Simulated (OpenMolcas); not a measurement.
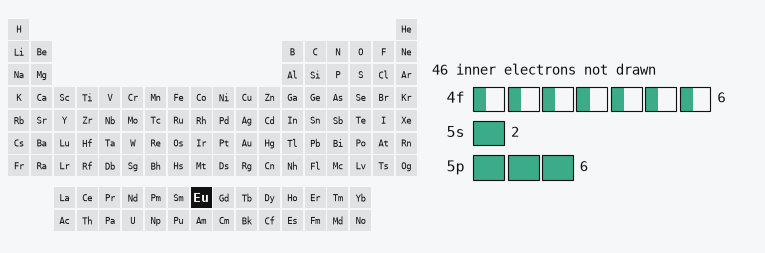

Left, the place of europium in the periodic table; right, the outer shells of the leading configuration of the lowest level: a box for each of the 2l + 1 orbitals, shaded by the share of the shell that is filled, with the electron count at the right.

Multiconfigurational calculation for Eu³⁺ complex (part 1 of 2)

Eu³⁺ with 6 ligands (Cl; octahedron, 2.71 Å), neutralised by 6 outer point charges of +0.5 e, whose field is part of the energies. Computed at this level: state-averaged CASSCF, active space 6 electrons in the shell 4f, basis ANO-RCC-VDZP on the metal and ANO-RCC-VDZP on the ligands, DKH2 scalar Hamiltonian, spin-orbit coupling by RASSI with atomic mean-field integrals (OpenMolcas).

**The input**
```
&GATEWAY
Coord
7

Eu 0.0 0.0 0.0
Cl 2.710000 0.000000 0.000000
Cl 0.000000 2.710000 0.000000
Cl -2.710000 0.000000 0.000000
Cl 0.000000 -2.710000 0.000000
Cl 0.000000 0.000000 2.710000
Cl 0.000000 0.000000 -2.710000
Basis=Eu.ANO-RCC-VDZP,Cl.ANO-RCC-VDZP
Group=XYZ
NoMove
AngMom=0.0 0.0 0.0
AMFI
RICD
XField
3 Angstrom 0
5.310000 0.000000 0.000000 0.500000
0.000000 5.310000 0.000000 0.500000
0.000000 0.000000 5.310000 0.500000
&SEWARD
&RASSCF
FileOrb=start.orb
Symmetry=1
Spin=7
nActEl=6 0 0
Inactive=42 39
Ras2=0 7
CIRoot=7 7 1
SDav=7
CIMx=300
Iter=150 100
PrWF=0.3
OrbListing=Nothing
MaxOrb=0
LevShft=1.0
>>> COPY $Project.JobIph JOB001
&RASSCF
FileOrb=start.orb
Symmetry=1
Spin=5
nActEl=6 0 0
Inactive=42 39
Ras2=0 7
CIRoot=140 140 1
SDav=140
CIMx=300
Iter=150 100
PrWF=0.3
OrbListing=Nothing
MaxOrb=0
CIOnly
LevShft=1.0
>>> COPY $Project.JobIph JOB002
&RASSCF
FileOrb=start.orb
Symmetry=1
Spin=3
nActEl=6 0 0
Inactive=42 39
Ras2=0 7
CIRoot=162 162 1
SDav=588
CIMx=300
Iter=150 100
PrWF=0.3
OrbListing=Nothing
MaxOrb=0
CIOnly
LevShft=1.0
>>> COPY $Project.JobIph JOB003
&RASSI
NrOfJobIphs=3 7 77 3
1 2 3 4 5 6 7
1 2 3 4 5 6 7 8 9 10 11 12 13 14 15 16 17 18 19 20 21 22 23 24 25 26 27
28 29 30 31 32 33 34 35 36 37 38 39 40 41 42 43 44 45 46 47 48 49 50 51
52 53 54 55 56 57 58 59 60 61 62 63 64 65 66 67 68 69 70 71 72 73 74 75
76 77
1 2 3
IphNames
JOB001
JOB002
JOB003
EJob
SpinOrbit
DIPRint=1.0
SOCoupling=1000.0
Subsets=2
Property=9
'ANGMOM' 1 'ANGMOM' 2 'ANGMOM' 3 'MLTPL  1' 1 'MLTPL  1' 2 'MLTPL  1' 3
'AMFI' 1 'AMFI' 2 'AMFI' 3
SOProperty=3
'ANGMOM' 1 'ANGMOM' 2 'ANGMOM' 3
```

The file start.orb holds starting orbitals from an earlier step. A driver script formed the levels outside the program, from RASSI's spin-orbit matrix and the active-space energies, averaged over the components of each term or state.

Run as:
```bash
OMP_NUM_THREADS=1 MOLCAS_MEM=2457 MOLCAS_PROJECT=a pymolcas a.inp > a.log  # once for each step of the input, in one work folder
```

**Output (extracts)**
```
--- SEWARD ---
Basis set label: EU.ANO-RCC...7S6P4D2F1G.

      Electronic valence basis set:
      ------------------
      Associated Effective Charge  63.000000 au
      Associated Actual Charge     63.000000 au
      Nuclear Model: Point charge

      Shell  nPrim  nBasis  Cartesian Spherical Contaminant
         s      25       7        X
         p      22       6        X
         d      15       4                 X
         f      11       2                 X
         g       4       1                 X
                  Relativistic Douglas-Kroll-Hess integrals:
                    - DKH order of Hamiltonian: 2
                    - DKH order of Properties : 0
                  Atomic mean-field integrals
--- RASSCF ---
Wave function specifications:
      -----------------------------

      Number of closed shell electrons         162
      Number of electrons in active shells       6
      Max number of holes in RAS1 space          0
      Max nr of electrons in RAS3 space          0
      Number of inactive orbitals               81
      Number of active orbitals                  7
      Number of secondary orbitals              88
      Spin quantum number                      3.0
      State symmetry                             1
Orbital specifications:
      -----------------------

      Symmetry species                           1   2
                                                ag  au
      Frozen orbitals                            0   0
      Inactive orbitals                         42  39
      Active orbitals                            0   7
      RAS1 orbitals                              0   0
      RAS2 orbitals                              0   7
      RAS3 orbitals                              0   0
      Secondary orbitals                        48  40
      Deleted orbitals                           0   0
      Number of basis functions                 90  86
      Number of CSFs                             7
      Number of root(s) required                 7
      Iter CI   SX   CI       RASSCF       Energy    max ROT     max BLB   max BLB  Level Ln srch  Step   QN
          iter iter root      energy       change     param      element    value   shift minimum  type update
 Nr of preliminary CI iterations:   1
      Total energies have been shifted. Add               -13000.00 au
        1   1    9    0  -601.24322536    0.00E+00   5.42E-02   10  57 2 -2.56E-01*  1.18   0.00    SX    NO
        2   1   10    0  -601.64846826   -4.05E-01* -4.50E-02   42  45 1  1.34E-01*  0.75   0.00    SX    NO
        3   1   10    0  -601.75261896   -1.04E-01*  2.60E-02   42  45 1  7.55E-02*  0.74   0.00    SX    NO
        4   1   10    0  -601.77295537   -2.03E-02* -1.41E-02   42  45 1  3.95E-02*  0.67   0.00    SX    NO
        5   1    9    0  -601.77862552   -5.67E-03* -1.18E-02   42  45 1  2.23E-02*  0.67   1.89    LS   YES
        6   1   10    0  -601.78023970   -1.61E-03*  6.77E-03    8  58 2  1.68E-02*  0.68   1.07    QN   YES
        7   1    9    0  -601.78117522   -9.36E-04*  1.26E-03   12  56 2 -4.92E-03*  0.65   0.92    QN   YES
        8   1    8    0  -601.78131508   -1.40E-04*  5.70E-04   17  54 2 -1.58E-03*  0.66   1.46    LS   YES
        9   1    8    0  -601.78133025   -1.52E-05*  4.31E-04   12  59 2 -1.12E-03*  0.66   1.00    QN   YES
       10   1    7    0  -601.78134142   -1.12E-05* -2.71E-04   20  57 1 -4.76E-04*  0.66   1.63    LS   YES
       11   1    7    0  -601.78134338   -1.95E-06*  1.67E-04   42  45 1 -3.71E-04*  0.66   1.00    QN   YES
       12   1    7    0  -601.78134463   -1.26E-06*  1.27E-04   42  45 1 -2.02E-04*  0.66   1.76    LS   YES
       13   1    7    0  -601.78134492   -2.86E-07*  4.90E-05   12  60 1  1.37E-04*  0.66   1.00    QN   YES
       14   1    6    0  -601.78134508   -1.61E-07*  2.95E-05   42  45 1 -3.99E-05   0.66   1.60    LS   YES
       15   1    6    0  -601.78134511   -2.62E-08*  1.15E-05    7  57 2 -3.77E-05   0.66   1.00    QN   YES
       16   1    5    0  -601.78134512   -9.76E-09  -1.16E-05   21  56 2 -1.30E-05   0.66   1.75    QN   YES
      Convergence after 16 iterations
       17   1    5    0  -601.78134512   -3.20E-09  -1.16E-05    9  59 2  4.19E-06   0.66   1.75    QN   YES
      Natural orbitals and occupation numbers for root  1
      sym 2:   1.000000   1.000000   1.000000   1.000000   0.000000   1.000000   1.000000
      Natural orbitals and occupation numbers for root  2
      sym 2:   1.000000   1.000000   0.000000   1.000000   1.000000   1.000000   1.000000
      Natural orbitals and occupation numbers for root  3
      sym 2:   1.000000  -0.000000   1.000000   1.000000   1.000000   1.000000   1.000000
::    RASSCF root number  1 Total energy: -13601.78202819
::    RASSCF root number  2 Total energy: -13601.78202819
::    RASSCF root number  3 Total energy: -13601.78202819
::    RASSCF root number  4 Total energy: -13601.78103088
::    RASSCF root number  5 Total energy: -13601.78076679
::    RASSCF root number  6 Total energy: -13601.78076679
::    RASSCF root number  7 Total energy: -13601.78076679
--- RASSCF ---
Wave function specifications:
      -----------------------------

      Number of closed shell electrons         162
      Number of electrons in active shells       6
      Max number of holes in RAS1 space          0
      Max nr of electrons in RAS3 space          0
      Number of inactive orbitals               81
      Number of active orbitals                  7
      Number of secondary orbitals              88
      Spin quantum number                      2.0
      State symmetry                             1
Orbital specifications:
      -----------------------

      Symmetry species                           1   2
                                                ag  au
      Frozen orbitals                            0   0
      Inactive orbitals                         42  39
      Active orbitals                            0   7
      RAS1 orbitals                              0   0
      RAS2 orbitals                              0   7
      RAS3 orbitals                              0   0
      Secondary orbitals                        48  40
      Deleted orbitals                           0   0
      Number of basis functions                 90  86
      Number of CSFs                           140
      Number of root(s) required               140
      Iter CI   SX   CI       RASSCF       Energy    max ROT     max BLB   max BLB  Level Ln srch  Step   QN
          iter iter root      energy       change     param      element    value   shift minimum  type update
 Nr of preliminary CI iterations:   1
        1   1    0    0-13601.55910134    0.00E+00   0.00E+00   45  52 2 -1.84E-02*  0.00   0.00    SX    NO
      Natural orbitals and occupation numbers for root  1
      sym 2:   0.769222   0.918315   0.916452   0.872140   0.918196   0.836474   0.769201
      Natural orbitals and occupation numbers for root  2
      sym 2:   0.921042   0.768563   0.913440   0.873068   0.769976   0.917997   0.835913
      Natural orbitals and occupation numbers for root  3
      sym 2:   0.913520   0.873058   0.769978   0.768558   0.835920   0.917922   0.921044
::    RASSCF root number  1 Total energy: -13601.67143108
::    RASSCF root number  2 Total energy: -13601.67143108
::    RASSCF root number  3 Total energy: -13601.67143108
::    RASSCF root number  4 Total energy: -13601.67110935
::    RASSCF root number  5 Total energy: -13601.67110935
::    RASSCF root number  6 Total energy: -13601.65609970
::    RASSCF root number  7 Total energy: -13601.65609970
::    RASSCF root number  8 Total energy: -13601.65609970
::    RASSCF root number  9 Total energy: -13601.65604066
::    RASSCF root number 10 Total energy: -13601.65604066
::    RASSCF root number 11 Total energy: -13601.65589516
::    RASSCF root number 12 Total energy: -13601.65589516
::    RASSCF root number 13 Total energy: -13601.65589516
::    RASSCF root number 14 Total energy: -13601.65528686
::    RASSCF root number 15 Total energy: -13601.65528686
::    RASSCF root number 16 Total energy: -13601.65528686
::    RASSCF root number 17 Total energy: -13601.65485206
::    RASSCF root number 18 Total energy: -13601.65485206
::    RASSCF root number 19 Total energy: -13601.65478183
::    RASSCF root number 20 Total energy: -13601.65478183
::    RASSCF root number 21 Total energy: -13601.65478183
::    RASSCF root number 22 Total energy: -13601.65468529
::    RASSCF root number 23 Total energy: -13601.64985791
::    RASSCF root number 24 Total energy: -13601.64985791
::    RASSCF root number 25 Total energy: -13601.64985791
::    RASSCF root number 26 Total energy: -13601.64985667
::    RASSCF root number 27 Total energy: -13601.64983933
::    RASSCF root number 28 Total energy: -13601.64983933
::    RASSCF root number 29 Total energy: -13601.64920701
::    RASSCF root number 30 Total energy: -13601.64920701
--- RASSCF ---
Wave function specifications:
      -----------------------------

      Number of closed shell electrons         162
      Number of electrons in active shells       6
      Max number of holes in RAS1 space          0
      Max nr of electrons in RAS3 space          0
      Number of inactive orbitals               81
      Number of active orbitals                  7
      Number of secondary orbitals              88
      Spin quantum number                      1.0
      State symmetry                             1
Orbital specifications:
      -----------------------

      Symmetry species                           1   2
                                                ag  au
      Frozen orbitals                            0   0
      Inactive orbitals                         42  39
      Active orbitals                            0   7
      RAS1 orbitals                              0   0
      RAS2 orbitals                              0   7
      RAS3 orbitals                              0   0
      Secondary orbitals                        48  40
      Deleted orbitals                           0   0
      Number of basis functions                 90  86
      Number of CSFs                           588
      Number of root(s) required               162
      Iter CI   SX   CI       RASSCF       Energy    max ROT     max BLB   max BLB  Level Ln srch  Step   QN
          iter iter root      energy       change     param      element    value   shift minimum  type update
 Nr of preliminary CI iterations:   1
        1   1    0    0-13601.55159470    0.00E+00   0.00E+00   45  52 2 -1.98E-02*  0.00   0.00    SX    NO
      Natural orbitals and occupation numbers for root  1
      sym 2:   0.897560   0.811057   0.830324   0.828708   0.833583   0.900386   0.898382
      Natural orbitals and occupation numbers for root  2
      sym 2:   0.898376   0.811217   0.828703   0.830320   0.833422   0.897612   0.900349
      Natural orbitals and occupation numbers for root  3
      sym 2:   0.899840   0.831601   0.830406   0.812950   0.828621   0.898087   0.898495
::    RASSCF root number  1 Total energy: -13601.57836753
::    RASSCF root number  2 Total energy: -13601.57836753
::    RASSCF root number  3 Total energy: -13601.57836753
::    RASSCF root number  4 Total energy: -13601.57332305
::    RASSCF root number  5 Total energy: -13601.57327171
::    RASSCF root number  6 Total energy: -13601.57327171
::    RASSCF root number  7 Total energy: -13601.57327171
::    RASSCF root number  8 Total energy: -13601.57325957
::    RASSCF root number  9 Total energy: -13601.57325957
::    RASSCF root number 10 Total energy: -13601.57325957
::    RASSCF root number 11 Total energy: -13601.57316275
::    RASSCF root number 12 Total energy: -13601.57316275
::    RASSCF root number 13 Total energy: -13601.57312453
::    RASSCF root number 14 Total energy: -13601.57312453
::    RASSCF root number 15 Total energy: -13601.57312453
::    RASSCF root number 16 Total energy: -13601.57294150
::    RASSCF root number 17 Total energy: -13601.57294150
::    RASSCF root number 18 Total energy: -13601.57294150
::    RASSCF root number 19 Total energy: -13601.57253241
::    RASSCF root number 20 Total energy: -13601.57253241
::    RASSCF root number 21 Total energy: -13601.57253241
::    RASSCF root number 22 Total energy: -13601.57248947
::    RASSCF root number 23 Total energy: -13601.57248947
::    RASSCF root number 24 Total energy: -13601.57245743
::    RASSCF root number 25 Total energy: -13601.57245743
::    RASSCF root number 26 Total energy: -13601.57245743
::    RASSCF root number 27 Total energy: -13601.56890591
::    RASSCF root number 28 Total energy: -13601.56890591
::    RASSCF root number 29 Total energy: -13601.56890591
::    RASSCF root number 30 Total energy: -13601.56881894
```

(Continued in part 2.) Outcome of the run: converged.

Run time: the OpenMolcas run behind this (7 atoms in its input) needed 1.9 min (wall time) on one thread of Arm Neoverse V1. The host was shared, so the time is rough.
